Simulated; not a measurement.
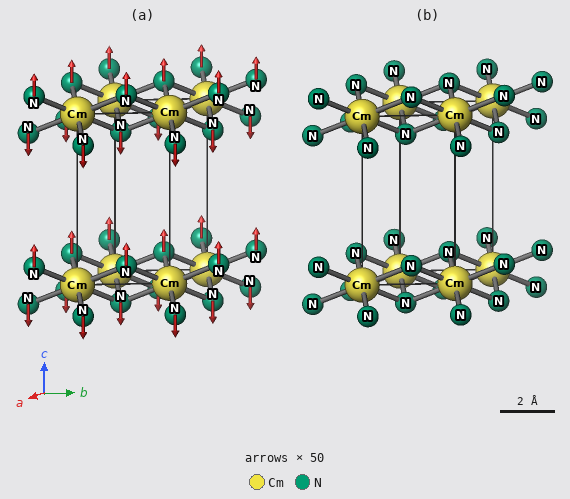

The structure of a crystal of CmN₂ (built on the CdI2 type) before (left) and after (right) a relaxation, at one scale. The red arrows give the displacements (the part carried along by the change of the cell is left out), magnified 50 times.

Style: ball-and-stick. Shown: the cell of the calculation, slightly off an axis.

Case: volume × 0.980.

Method: DFT PBE, scalar-relativistic, plane waves, PAW. Set-up: plane-wave cutoff 420 eV; k-point mesh 12 × 12 × 6; occupations gaussian; smearing width 0.05 eV; collinear spin; cell relaxed at fixed volume; force threshold 0.01 eV/Å; at most 40 steps.

Summarise the run.

Answer. After 3 accepted moves (4 points after the start) the energy has fallen by 2.3 meV per atom. Largest force component: 0.15 eV/Å at the start, 0.0021 eV/Å at the end. The pressure goes from 1.54 to −0.01 GPa. At 1 point the geometry stayed and the basis and grid were re-selected for the new cell (energy shift of less than 0.05 meV per atom at most each time). The largest moves relative to the cell, 0.018 Å, are those of N atoms. Cm stays in place. The drawn cell changes at constant volume: a = b 3.472 → 3.496 Å (+0.7 %), c 6.483 → 6.394 Å (−1.4 %). Among the contacts that change: Cm–N 2.181 → 2.196 Å. The space group stays P-3m1 (No. 164). The run may lie on a higher electronic state than the lowest, so the end point isn't shown to be the ground-state structure. The run took about 3 core-minutes on a shared host.
